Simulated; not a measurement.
Input file:

```
crystal:
  periodic: [false, false, false]
  atoms:
    - {symbol: O, position_ang: [1.411997, 0.533721, -0.262911]}
    - {symbol: Si, position_ang: [-0.006945, -0.044716, 0.020559]}
    - {symbol: O, position_ang: [-1.192366, 0.880830, -0.387454]}
    - {symbol: H, position_ang: [-0.212686, -1.369837, 0.629805]}
basis:
  gaussian: {orbitals: def2-TZVPP}
magnetization: {spin_polarized: true, initial_magnetization: 1}
hamiltonian: {xc: pbe0, dispersion: d4}
output: {orbitals: {seedname: orbitals}}
```

Command:

```sh
dft run in.yaml --threads 2 --pin off --events-out ev --progress --plain --max-ram 4352MiB
```

Geometry: PBE0-D4/def2-TZVP.

Method: UKS PBE0-D4/def2-TZVPP.

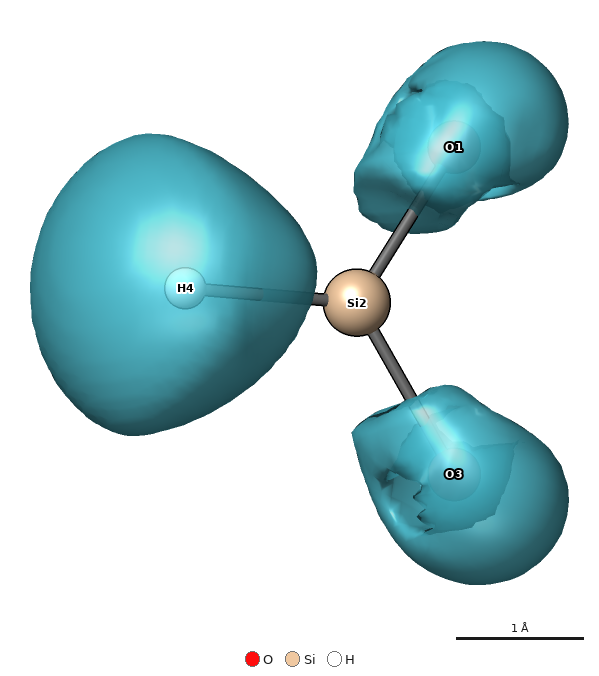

HO₂Si (doublet). Isosurface of the ELF at 0.8 (cyan), seen at a tilt. Only the valence region is drawn (cores and ρ < 0.01 e/Å³ removed).

Identify the bonds, lone pairs and shells in this picture.

Answer. The surface consists of one region around a hydrogen nucleus and two regions wrapped around O (its lone pairs, merged into a ring or cap).

Values along some short contacts:
Si–O (1.56 Å): the ELF peaks at about 0.85 between the atoms: a short, strongly polar bond. Si–H (1.47 Å): the ELF climbs to about 1 towards the hydrogen, as it does in any bond to H.

Cost: the PBE0-D4/def2-TZVPP run behind this (4 atoms in its input) took 2.8 s of wall time on 2 threads of Intel Xeon Platinum 8559C. The host was shared with other jobs. The program was a development build.
